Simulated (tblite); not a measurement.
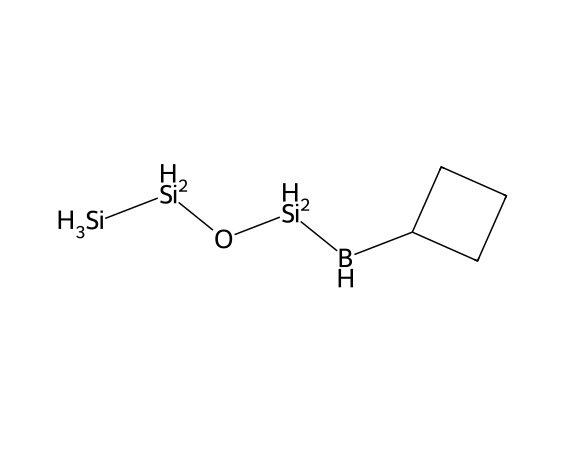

Source: calculation with tblite.

Skeletal drawing of a molecule.

**Write the SMILES.**

[SiH3][SiH2]O[SiH2]BC1CCC1

**Give the formula, hydrogens included.**

C4H15BOSi3.

**An optimisation with GFN2-xTB gave a structure of which point group?**

C1. Other conformers may differ.

The GFN2-xTB harmonic vibrations run behind this (24 atoms in its input) took 1.4 s of wall time on one thread of Arm Neoverse V2, with a peak memory of 0.18 GiB. The host was shared, so the time is rough.
